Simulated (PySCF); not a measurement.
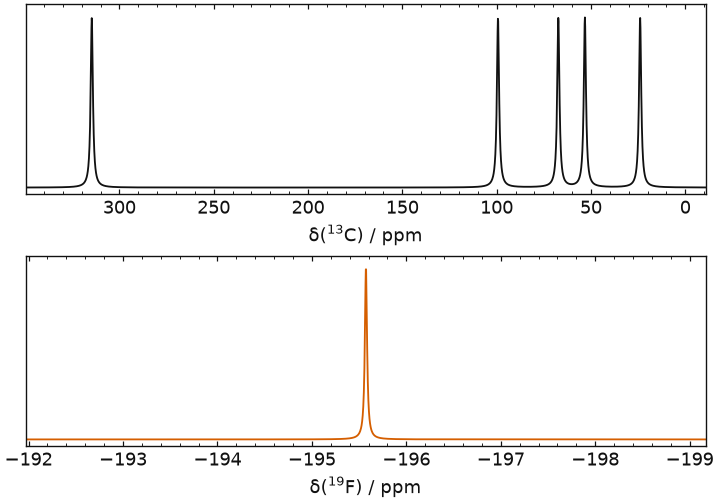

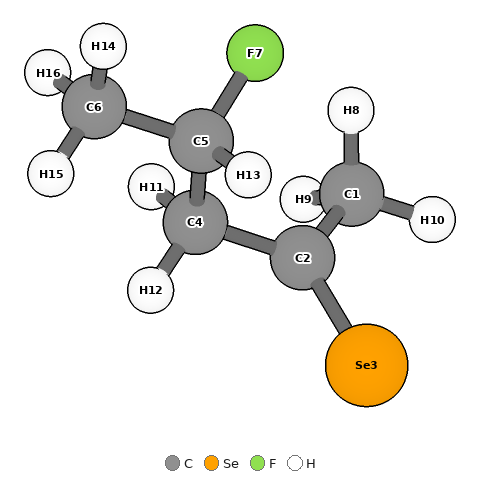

Spectrum and numbered structure of C₅H₉FSe, SMILES CC(=[Se])C[C@H](C)F. GIAO shifts, PBE0/pcSseg-1 (IEF-PCM dimethylsulfoxide) in PySCF 2.14.0, at a PBE0-D3(BJ)/def2-SVP geometry (no frequency check), against TMS for ¹³C and CFCl₃ for ¹⁹F computed at the same level (¹⁹F: this reference is a hard case for the method, so all values can be off together by tens of ppm, and differences between signals are safer). fully decoupled, line heights follow the number of nuclei, widths are arbitrary (no quadrupolar broadening); values of one conformer, averaged over methyl-type rotors and exact or near symmetry; other conformers aren't averaged in.

Which ¹³C nuclei are the least shielded, and which the most?

Answer. Least shielded: C2 at 314.6 ppm. Most shielded: C6 at 23.9 ppm.

Where does the ¹⁹F line lie?

Answer. At −195.6 ppm (F7).

Note: relativity, spin-orbit coupling included, is left out, which matters for Se nuclei and their neighbours.

Timing: the PBE0/pcSseg-1 NMR shielding run behind this (16 atoms in its input) needed 35 s of wall time on one thread of Intel Xeon Platinum 8259CL, with a peak memory of 1.1 GiB. The host was shared with other jobs, which can slow a run.
